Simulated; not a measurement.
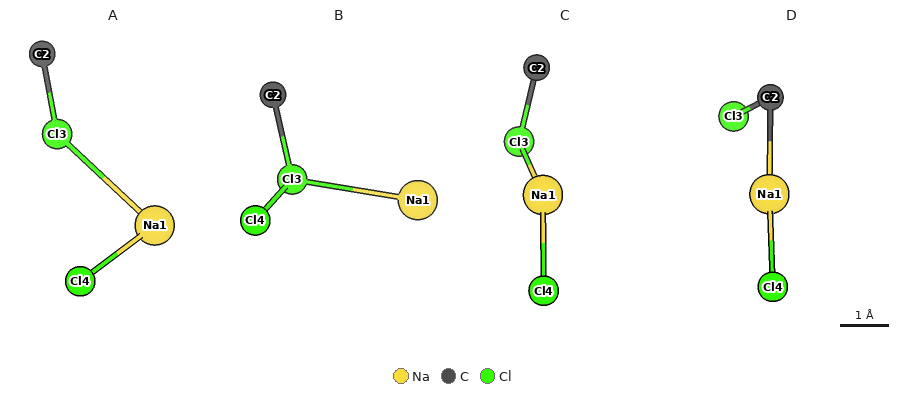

4 geometries from one relaxation of NaCCl2 (charge −1), in shuffled order. Style: ball-and-stick. Shown at a tilt.

It is one of the separated reactants of a reaction.

Method: RKS PBE-D4/def2-SVPD. Settings: force threshold 0.03 eV/Å; at most 250 steps.

Question: Put them in the order of the run, from the start to the converged end.

Answer: B, A, C, D. They are steps 0, 10, 19, 30, at +112.4 kcal/mol, +25.8 kcal/mol, +7.86 kcal/mol relative to the last. Na1 moves most after the best rigid fit: 2.51 Å. By element the largest moves are Na 2.51 Å, Cl 2.34 Å, C 1.08 Å. Among the contacts that change: Cl3–Cl4 2.040 → 5.919 Å, Na1–Cl4 3.937 → 2.532 Å, Na1–C2 3.774 → 2.506 Å, Na1–Cl3 2.680 → 3.516 Å. New bonds form, among them: Na1–C2 (3.77 → 2.51 Å), Na1–Cl4 (3.94 → 2.53 Å). Bonds break, among them: Cl3–Cl4 (2.04 → 5.92 Å), Na1–Cl3 (2.68 → 3.52 Å). The energy falls by 112.4 kcal/mol in 28 accepted moves (30 points after the start). The largest force component goes from 7.8 to 0.024 eV/Å. The line search rejected the trial steps at points 22, 29 of the run. The forces were under the threshold at step 28, but the run went on from there.

A run of the calculation behind this (4 atoms in its input) needed 73 s on 2 threads of Arm Neoverse V1. Launch command: `dft run in.yaml --threads 2 --pin off --events-out ev --progress --plain --max-ram 4352MiB`. The host was shared with other jobs. The program was a development build.
